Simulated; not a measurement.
## Electronic structure of CH7NSi···HF in real space

```xyz
12

Si   -0.8203    0.5187    0.0862
F     1.0713   -2.3975   -0.1439
H    -1.9839   -0.2389   -0.4390
H    -1.3195    1.7888    0.6877
N    -0.0929   -0.5355    1.2956
H     0.6425   -1.7518    0.4235
C     0.4509    0.8715   -1.2194
H    -0.7459   -0.9678    1.9370
H     0.6543   -0.1227    1.8406
H     1.3006    1.4190   -0.8032
H     0.8207   -0.0636   -1.6455
H     0.0223    1.4799   -2.0194
```

The product side of a reaction path; geometry: PBE0-D4/def2-TZVP.

All numbers below come from RKS PBE0-D4/def2-TZVPP.

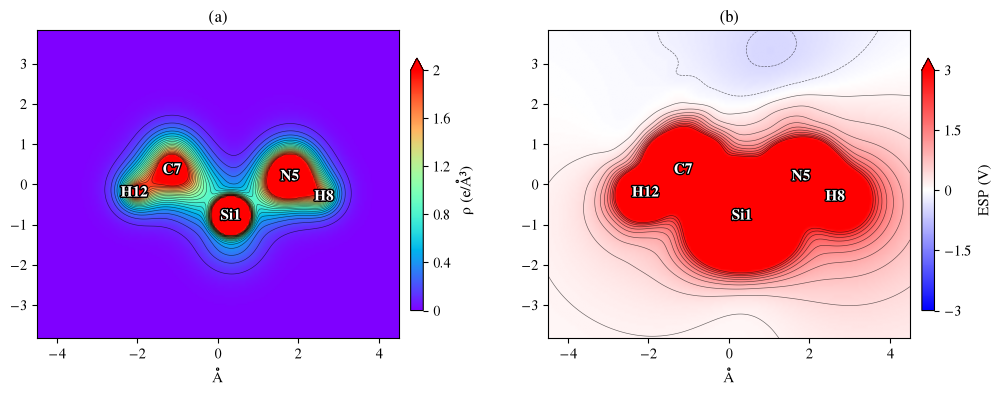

Figure 1. (a) total electron density; (b) molecular electrostatic potential on the plane of atoms N5, Si1 and C7.

Q: Read the bonding off the picture.

A: The plane passes through Si, N, C and H nuclei.
Si–N (1.76 Å): ρ at the midpoint is about 1.1 e/Å³.
C–Si (1.86 Å): ρ is about 1 e/Å³ halfway.
N–H (1.01 Å): ρ is about 2.9 e/Å³ halfway.
C–H (1.09 Å): the density is about 1.9 e/Å³ at the midpoint.
Outside the dense part of the complex the potential is most negative (−0.5 V) near F2, which lies off the plane.

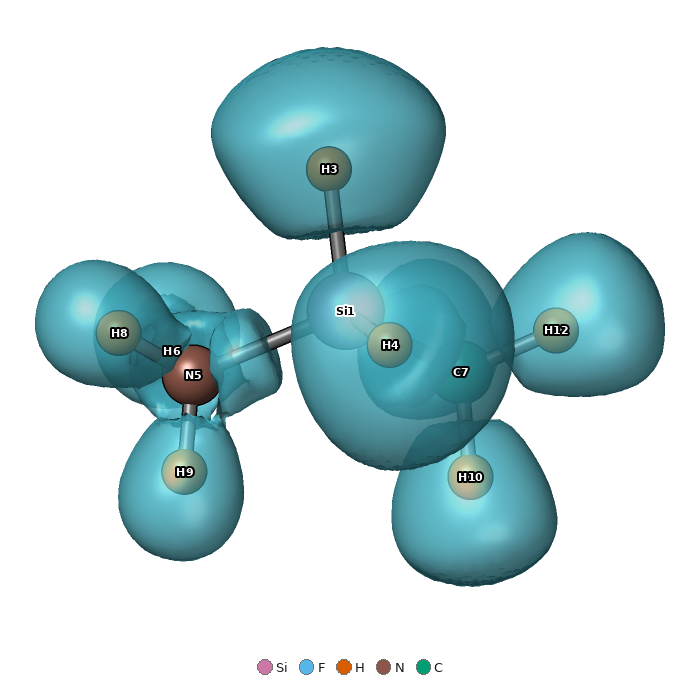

Figure 2. Isosurface of the ELF at 0.8 (cyan), seen from one side. Only the valence region is drawn (cores and ρ < 0.01 e/Å³ removed).

Q: What do the ELF domains correspond to?

A: At this value the surface marks out one region between bonded C–Si atoms (shared pairs), five regions around hydrogen nuclei, one joined region spread over several atoms (F, H), in which their bonds and any lone pairs are merged and one joined region spread over several atoms (H, N), in which their bonds and any lone pairs are merged. Along the contacts the grid gives the following. N5···H6 (1.67 Å): the ELF dips to about 0.35 between them: by its geometry a hydrogen bond between the two molecules, with no shared pair. Si–N (1.76 Å): the ELF peaks at about 0.90 between the atoms: a polar covalent bond.

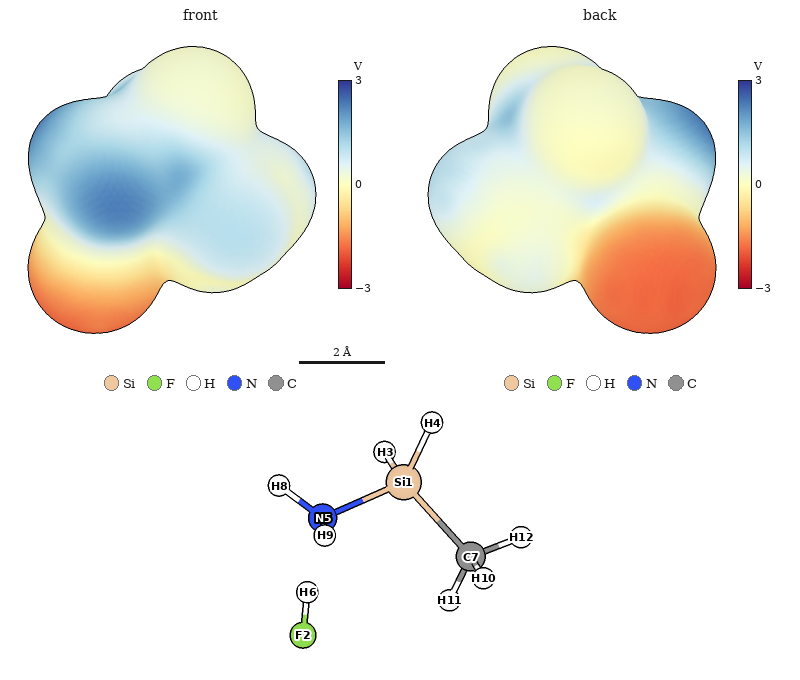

Figure 3. The molecular electrostatic potential painted on the density surface at 0.002 e/bohr³, seen from the front and from behind; the colour scale runs from red (negative) to blue (positive). The bare structure is drawn below in the same view.

Q: Which sites attract a positive test charge, and which a negative one?

A: A positive charge is drawn to the negative regions and a negative charge to the positive ones. The most negative region (about −1.9 V, or −44 kcal/mol for a unit charge) lies over F2, the most positive (about +2.3 V, or +53 kcal/mol for a unit charge) over H8 and H9.

The PBE0-D4/def2-TZVPP run behind this (12 atoms in its input) took 2.8 s of wall time on 4 threads of Arm Neoverse V1. Command: `dft run in.yaml --threads 4 --pin off --events-out ev --progress --plain --max-ram 9574MiB`. The host was shared, and the program was a development build.
